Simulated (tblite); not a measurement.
# Nudged elastic band of C$_{2}$H$_{12}$BSi$_{2}$ (charge −1)

C$_{2}$H$_{12}$BSi$_{2}$, charge −1, computed with GFN1-xTB, R-SCC (tblite 0.8.0).

The geometry comes from this level: GFN2-xTB.

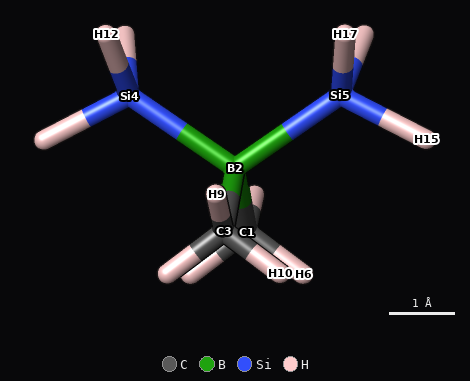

Fig. 1: The starting structure (stick view, seen on its broad side; atoms are numbered from 1 in the order of the input). Bond lengths as drawn: B–C 1.66 Å, B–Si 1.99 Å, C–H 1.09 to 1.10 Å and H–Si 1.49 to 1.50 Å.

**Input (calc.py)**
```python
# GFN1-xTB nudged elastic band with ASE
import json
import numpy as np
from ase import Atom, Atoms
from tblite.ase import TBLite
from ase.units import kJ, mol as mol_
from ase.units import Debye
from ase.optimize import BFGS
from ase.mep import NEB
from ase.optimize import FIRE

system = Atoms([
    Atom("C", (-0.544120, 0.591880, -1.537700)),
    Atom("B", (0.053660, 0.075200, -0.075030)),
    Atom("C", (1.527370, 0.808420, 0.158750)),
    Atom("Si", (0.296310, -1.896500, -0.119420)),
    Atom("Si", (-1.191550, 0.620360, 1.374490)),
    Atom("H", (-0.674300, 1.679150, -1.573400)),
    Atom("H", (0.116870, 0.333940, -2.372010)),
    Atom("H", (-1.520730, 0.156130, -1.770510)),
    Atom("H", (1.995250, 0.519510, 1.105250)),
    Atom("H", (1.451350, 1.901220, 0.172500)),
    Atom("H", (2.245490, 0.560020, -0.629990)),
    Atom("H", (0.853900, -2.570890, 1.092640)),
    Atom("H", (1.208370, -2.483610, -1.152180)),
    Atom("H", (-0.904100, -2.755280, -0.355130)),
    Atom("H", (-1.488510, 2.077510, 1.554900)),
    Atom("H", (-2.592560, 0.101040, 1.341390)),
    Atom("H", (-0.832720, 0.281900, 2.785440)),
])
start = system.get_positions()

system.calc = TBLite(method="GFN1-xTB", charge=-1, accuracy=0.1, verbosity=0)
BFGS(system, logfile=None).run(fmax=0.01, steps=300)
end = system.copy()
ids, moving = [2, 1, 0, 6], [5, 6, 7]
end.rotate_dihedral(*ids, 120, indices=moving)
end.calc = TBLite(method="GFN1-xTB", charge=-1, accuracy=0.1, verbosity=0)
BFGS(end, logfile=None).run(fmax=0.01, steps=300)
print(f"dihedral: start {system.get_dihedral(*ids):.1f}, end {end.get_dihedral(*ids):.1f} degrees")
images = [system]
span = (end.get_dihedral(*ids) - system.get_dihedral(*ids)) % 360
for n in range(1, 8):
    im = system.copy()
    im.rotate_dihedral(*ids, span * n / 8, indices=moving)
    im.calc = TBLite(
    method="GFN1-xTB",
    charge=-1,
    multiplicity=1,
    accuracy=0.1,
    verbosity=0,
)
    images.append(im)
images.append(end)
neb = NEB(images, k=0.05, climb=False, method="improvedtangent", remove_rotation_and_translation=True)
opt = FIRE(neb, logfile="-")
done = opt.run(fmax=0.03, steps=200)
e = np.array([im.get_potential_energy() for im in images])
print("converged:", done)
print("image  dihedral   E - E(start)/(kJ/mol)")
for n, im in enumerate(images):
    print(f"{n:4d} {im.get_dihedral(*ids):9.1f} {(e[n] - e[0]) / (kJ / mol_):14.5f}")
print(f"barrier forward {(e.max() - e[0]) / (kJ / mol_):.5f}, backward {(e.max() - e[-1]) / (kJ / mol_):.5f} kJ/mol")
json.dump(dict(energy=system.get_potential_energy(), forces=system.get_forces().tolist(), dipole=system.get_dipole_moment().tolist(), charges=system.get_charges().tolist(),
               symbols=system.get_chemical_symbols(), start=start.tolist(), final=system.positions.tolist(), success=bool(done), scan_energies=e.tolist(), frames=[im.positions.tolist() for im in images]), open("results.json", "w"))
```

Launched with:
```bash
python calc.py
```

**Output**
```
dihedral: start 59.7, end 180.0 degrees
      Step     Time          Energy          fmax
FIRE:    0 18:16:51     -437.929551        0.160709
FIRE:    1 18:16:52     -437.930417        0.148561
FIRE:    2 18:16:52     -437.931557        0.151977
FIRE:    3 18:16:52     -437.932598        0.136648
FIRE:    4 18:16:52     -437.933584        0.090130
FIRE:    5 18:16:52     -437.934412        0.086562
FIRE:    6 18:16:53     -437.934917        0.067634
FIRE:    7 18:16:53     -437.935185        0.078258
FIRE:    8 18:16:53     -437.935225        0.050160
FIRE:    9 18:16:53     -437.935252        0.041995
FIRE:   10 18:16:54     -437.935299        0.027676
converged: True
image  dihedral   E - E(start)/(kJ/mol)
   0      59.7        0.00000
   1      74.4        0.96715
   2      89.2        3.27385
   3     104.3        5.55648
   4     119.5        6.47755
   5     134.8        5.49754
   6     150.0        3.19339
   7     165.2        0.91841
   8     180.0        0.00575
barrier forward 6.47755, backward 6.47180 kJ/mol
```

**The last band as extended XYZ (Å, eV, eV/Å)**
```
17
Properties=species:S:1:pos:R:3 image=0 energy=-438.00243
C    -0.5566    0.5951   -1.5554
B     0.0542    0.0767   -0.0759
C     1.5465    0.8148    0.1673
Si    0.2950   -1.9373   -0.1124
Si   -1.2182    0.6219    1.4072
H    -0.6771    1.6824   -1.5740
H     0.1176    0.3317   -2.3757
H    -1.5327    0.1557   -1.7824
H     2.0089    0.5220    1.1148
H     1.4519    1.9047    0.1745
H     2.2491    0.5577   -0.6309
H     0.8452   -2.5612    1.0861
H     1.1962   -2.4540   -1.1415
H    -0.8976   -2.7437   -0.3486
H    -1.4708    2.0564    1.5355
H    -2.5784    0.0990    1.3397
H    -0.8333    0.2783    2.7718
17
Properties=species:S:1:pos:R:3 image=1 energy=-437.99241
C    -0.5563    0.5912   -1.5580
B     0.0533    0.0788   -0.0736
C     1.5389    0.8284    0.1766
Si    0.3143   -1.9323   -0.1157
Si   -1.2300    0.6071    1.4067
H    -0.4395    1.6729   -1.6665
H    -0.0338    0.1266   -2.3997
H    -1.6206    0.3663   -1.6755
H     2.0005    0.5371    1.1252
H     1.4326    1.9173    0.1881
H     2.2474    0.5833   -0.6200
H     0.8665   -2.5572    1.0811
H     1.2238   -2.4323   -1.1456
H    -0.8673   -2.7511   -0.3629
H    -1.5010    2.0376    1.5412
H    -2.5827    0.0665    1.3278
H    -0.8460    0.2597    2.7708
17
Properties=species:S:1:pos:R:3 image=2 energy=-437.96850
C    -0.5590    0.5882   -1.5610
B     0.0533    0.0797   -0.0704
C     1.5319    0.8429    0.1876
Si    0.3355   -1.9283   -0.1185
Si   -1.2403    0.5907    1.4073
H    -0.2213    1.6047   -1.7769
H    -0.2279   -0.0410   -2.3928
H    -1.6526    0.6006   -1.5888
H     1.9934    0.5532    1.1370
H     1.4138    1.9307    0.2028
H     2.2454    0.6083   -0.6077
H     0.8888   -2.5549    1.0772
H     1.2515   -2.4128   -1.1501
H    -0.8371   -2.7563   -0.3776
H    -1.5292    2.0175    1.5438
H    -2.5865    0.0359    1.3158
H    -0.8596    0.2408    2.7722
17
Properties=species:S:1:pos:R:3 image=3 energy=-437.94485
C    -0.5630    0.5872   -1.5627
B     0.0540    0.0797   -0.0677
C     1.5240    0.8586    0.1993
Si    0.3579   -1.9250   -0.1226
Si   -1.2499    0.5723    1.4073
H    -0.0342    1.4826   -1.8966
H    -0.4504   -0.1611   -2.3532
H    -1.6262    0.8425   -1.5238
H     1.9856    0.5699    1.1494
H     1.3952    1.9451    0.2175
H     2.2422    0.6331   -0.5945
H     0.9115   -2.5522    1.0730
H     1.2799   -2.3969   -1.1548
H    -0.8078   -2.7596   -0.3918
H    -1.5546    1.9960    1.5434
H    -2.5907    0.0065    1.3047
H    -0.8734    0.2214    2.7732
17
Properties=species:S:1:pos:R:3 image=4 energy=-437.93530
C    -0.5660    0.5882   -1.5624
B     0.0546    0.0796   -0.0668
C     1.5145    0.8751    0.2105
Si    0.3800   -1.9217   -0.1288
Si   -1.2598    0.5526    1.4050
H     0.1125    1.3133   -2.0163
H    -0.6866   -0.2276   -2.2820
H    -1.5417    1.0769   -1.4810
H     1.9757    0.5869    1.1610
H     1.3759    1.9604    0.2311
H     2.2376    0.6579   -0.5814
H     0.9339   -2.5475    1.0675
H     1.3091   -2.3836   -1.1592
H    -0.7792   -2.7630   -0.4050
H    -1.5777    1.9734    1.5412
H    -2.5959   -0.0225    1.2949
H    -0.8870    0.2016    2.7719
17
Properties=species:S:1:pos:R:3 image=5 energy=-437.94546
C    -0.5665    0.5899   -1.5602
B     0.0547    0.0801   -0.0677
C     1.5034    0.8915    0.2200
Si    0.4006   -1.9175   -0.1369
Si   -1.2705    0.5328    1.4003
H     0.2104    1.1070   -2.1276
H    -0.9214   -0.2361   -2.1840
H    -1.4030    1.2884   -1.4617
H     1.9636    0.6035    1.1709
H     1.3555    1.9753    0.2432
H     2.2320    0.6828   -0.5695
H     0.9555   -2.5402    1.0605
H     1.3388   -2.3702   -1.1630
H    -0.7509   -2.7679   -0.4175
H    -1.6003    1.9506    1.5394
H    -2.6019   -0.0520    1.2862
H    -0.9000    0.1820    2.7676
17
Properties=species:S:1:pos:R:3 image=6 energy=-437.96934
C    -0.5642    0.5912   -1.5575
B     0.0539    0.0817   -0.0696
C     1.4919    0.9068    0.2276
Si    0.4193   -1.9120   -0.1454
Si   -1.2821    0.5142    1.3941
H     0.2527    0.8768   -2.2247
H    -1.1413   -0.1862   -2.0676
H    -1.2188    1.4633   -1.4668
H     1.9503    0.6190    1.1793
H     1.3343    1.9892    0.2545
H     2.2262    0.7078   -0.5591
H     0.9758   -2.5313    1.0526
H     1.3684   -2.3543   -1.1658
H    -0.7221   -2.7748   -0.4298
H    -1.6242    1.9284    1.5396
H    -2.6078   -0.0828    1.2775
H    -0.9124    0.1630    2.7611
17
Properties=species:S:1:pos:R:3 image=7 energy=-437.99292
C    -0.5607    0.5908   -1.5560
B     0.0526    0.0840   -0.0710
C     1.4811    0.9207    0.2345
Si    0.4368   -1.9056   -0.1525
Si   -1.2942    0.4974    1.3881
H     0.2352    0.6364   -2.3045
H    -1.3346   -0.0794   -1.9427
H    -1.0007    1.5909   -1.4978
H     1.9375    0.6336    1.1871
H     1.3125    2.0013    0.2658
H     2.2212    0.7328   -0.5494
H     0.9956   -2.5223    1.0453
H     1.3972   -2.3343   -1.1681
H    -0.6921   -2.7828   -0.4425
H    -1.6504    1.9071    1.5421
H    -2.6127   -0.1149    1.2674
H    -0.9244    0.1444    2.7543
17
Properties=species:S:1:pos:R:3 image=8 energy=-438.00237
C    -0.5576    0.5904   -1.5562
B     0.0514    0.0858   -0.0712
C     1.4712    0.9328    0.2414
Si    0.4545   -1.9003   -0.1570
Si   -1.3056    0.4818    1.3839
H     0.1585    0.4046   -2.3622
H    -1.4862    0.0759   -1.8214
H    -0.7694    1.6639   -1.5555
H     1.9261    0.6477    1.1950
H     1.2912    2.0114    0.2774
H     2.2173    0.7573   -0.5393
H     1.0157   -2.5155    1.0402
H     1.4244   -2.3116   -1.1702
H    -0.6617   -2.7902   -0.4556
H    -1.6780    1.8864    1.5456
H    -2.6157   -0.1467    1.2556
H    -0.9360    0.1264    2.7495
```

**Results in brief**

- outcome: converged
- hardware: 1 thread of Intel Xeon @ 2.50GHz (Skylake/Cascade Lake), 189 GiB of memory available, shared host
- wall time: 7.2 s (CPU time 4.6 s; the host was busy)
- peak memory: 0.096 GiB
